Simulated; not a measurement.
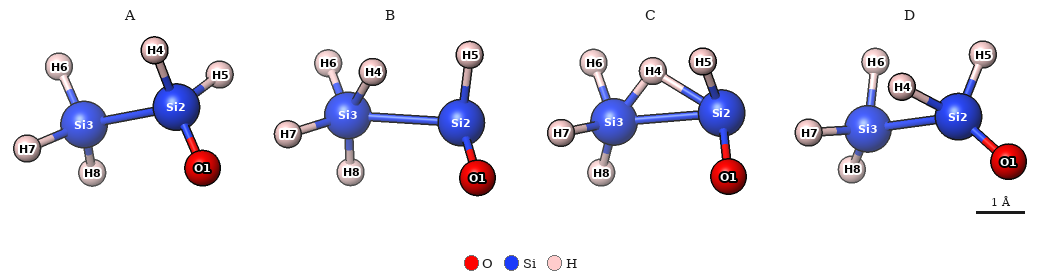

4 geometries from one relaxation of Si$_{2}$H$_{5}$O (charge −1), in shuffled order. A ball-and-stick model, seen at a tilt.

These are results of RKS PBE-D4/def2-SVPD, not measurements. Settings: force threshold 0.03 eV/Å; at most 250 steps.

> Put them in the order of the run, from the start to the converged end.

C, B, D, A. They are steps 0, 7, 13, 20, at +81.4 kcal/mol, +39.9 kcal/mol, +13.2 kcal/mol relative to the last. H4 moves most after the best rigid fit: 1.77 Å. By element the largest moves are H 1.77 Å, Si 0.76 Å, O 0.28 Å. Among the contacts that change: Si3–H4 1.420 → 3.085 Å, Si2–H4 1.734 → 1.544 Å, O1–Si2 1.749 → 1.605 Å, Si3–H6 1.512 → 1.526 Å. Bonds break, among them: Si3–H4 (1.42 → 3.08 Å). Among the angles between lasting bonds that change: Si3–Si2–H4 35.9° → 100.4°, H4–Si2–H5 61.5° → 101.2°, O1–Si2–H5 99.0° → 118.3°. The energy falls by 81.4 kcal/mol in 20 geometry steps. Largest force component: 3.4 eV/Å at the start, 0.015 eV/Å at the end. Cost: 59 s on 2 threads of Intel Xeon Platinum 8259CL @ 2.50GHz (shared host).
